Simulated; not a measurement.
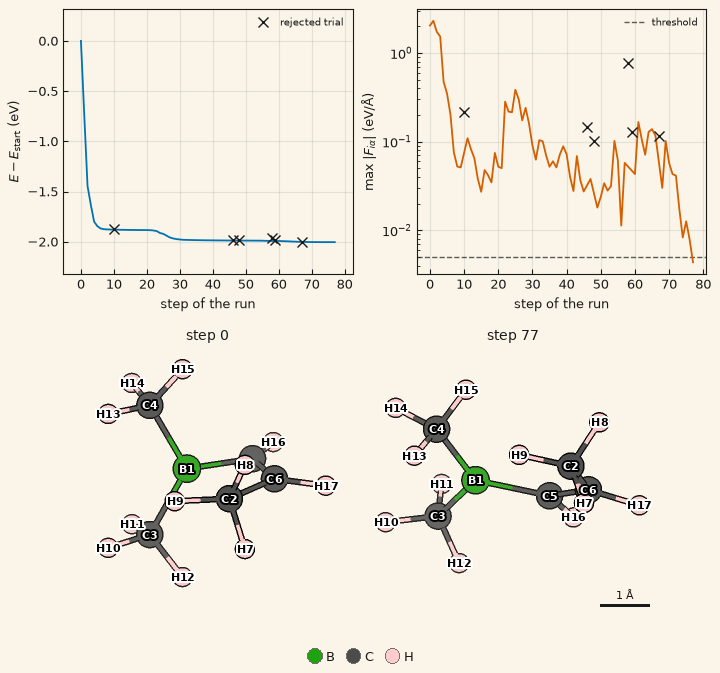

First and last geometry of a relaxation of C₅H₁₁B (started from a transition state, displaced along its imaginary mode), with the history of the run. The picture is a ball-and-stick view, seen at a tilt.

Computed with an electronic-structure code, RKS PBE0-D4/def2-TZVP.

Input file:
```yaml
crystal:
  periodic: [false, false, false]
  atoms:
    - {symbol: B, position_ang: [-0.392526, 0.228285, -0.295376]}
    - {symbol: C, position_ang: [1.120067, -0.574732, 0.862521]}
    - {symbol: C, position_ang: [0.219839, -0.065106, -1.733212]}
    - {symbol: C, position_ang: [-1.617102, -0.592397, 0.300928]}
    - {symbol: C, position_ang: [-0.130989, 1.560488, 0.286314]}
    - {symbol: C, position_ang: [0.818352, 0.936605, 0.981630]}
    - {symbol: H, position_ang: [2.173018, -0.577284, 0.565913]}
    - {symbol: H, position_ang: [0.976220, -0.921000, 1.890361]}
    - {symbol: H, position_ang: [0.690574, -1.423520, 0.254097]}
    - {symbol: H, position_ang: [0.258528, -1.111813, -2.039203]}
    - {symbol: H, position_ang: [-0.469567, 0.469144, -2.396117]}
    - {symbol: H, position_ang: [1.208394, 0.388704, -1.888706]}
    - {symbol: H, position_ang: [-1.645015, -1.658416, 0.069751]}
    - {symbol: H, position_ang: [-2.477693, -0.107845, -0.172622]}
    - {symbol: H, position_ang: [-1.747486, -0.458833, 1.383841]}
    - {symbol: H, position_ang: [-0.547151, 2.599847, 0.180005]}
    - {symbol: H, position_ang: [1.562739, 1.307972, 1.749873]}
basis:
  gaussian: {orbitals: def2-TZVP}
hamiltonian: {xc: pbe0, dispersion: d4}
relax: {f_tol: 0.005, max_steps: 200}
```

Command:
```bash
dft run in.yaml --threads 4 --pin off --events-out ev --progress --plain --max-ram 46080MiB --backend cuda --devices 0, --max-vram 37GiB
```

Did the run converge, and what did it change?

It converged. Over 71 accepted moves (77 points after the start) the energy falls by 2.004 eV. Largest force component: 2 eV/Å at the start, 0.0044 eV/Å at the end. The line search rejected the trial steps at points 10, 46, 48, 58, 59, 67 of the run, counted from 0. The largest move after the best rigid fit is that of H16, 1.67 Å. By element the largest moves are H 1.67 Å, C 1.16 Å, B 0.47 Å. Near-neighbour distances that change, for instance: B1–C2 2.067 → 3.261 Å, B1–C6 1.897 → 2.625 Å, B1–C5 1.477 → 1.554 Å, C2–C6 1.546 → 1.488 Å. Bond angles that change, for instance: B1–C5–C6 84.8° → 130.0°, C6–C5–H16 138.2° → 114.4°, B1–C5–H16 137.0° → 115.5°. Among other motions, groups turn about B1–C5 by about 70°, B1–C4 by about 60°. The run took about 70 s of wall time on a shared GPU.

```
step  E − E(0), eV  largest force component, eV/Å      note
   0        0.0000                         2.0460          
   1       -0.7328                         2.3142          
   2       -1.4443                         1.7381          
   3       -1.6324                         1.5401          
   4       -1.8001                         0.4744          
   5       -1.8453                         0.3502          
   6       -1.8681                         0.2031          
   7       -1.8750                         0.0757          
   8       -1.8771                         0.0525          
   9       -1.8784                         0.0513          
  10       -1.8768                         0.2160  rejected
  14       -1.8821                         0.0385          
  17       -1.8830                         0.0420          
  21       -1.8846                         0.0503          
  24       -1.9132                         0.2152          
  28       -1.9673                         0.2416          
  31       -1.9804                         0.0628          
  35       -1.9838                         0.0522          
  38       -1.9853                         0.0715          
  42       -1.9866                         0.0278          
  45       -1.9876                         0.0275          
  49       -1.9883                         0.0181          
  52       -1.9886                         0.0281          
  56       -1.9908                         0.0113          
  59       -1.9833                         0.1285  rejected
  63       -1.9958                         0.0713          
  66       -2.0005                         0.1174          
  70       -2.0030                         0.0576          
  73       -2.0036                         0.0174          
  77       -2.0038                         0.0044
```

Hardware: one NVIDIA H100 GPU, with 4 threads of AMD EPYC 7R13. The host and GPU were shared with other jobs. The program was a development build.
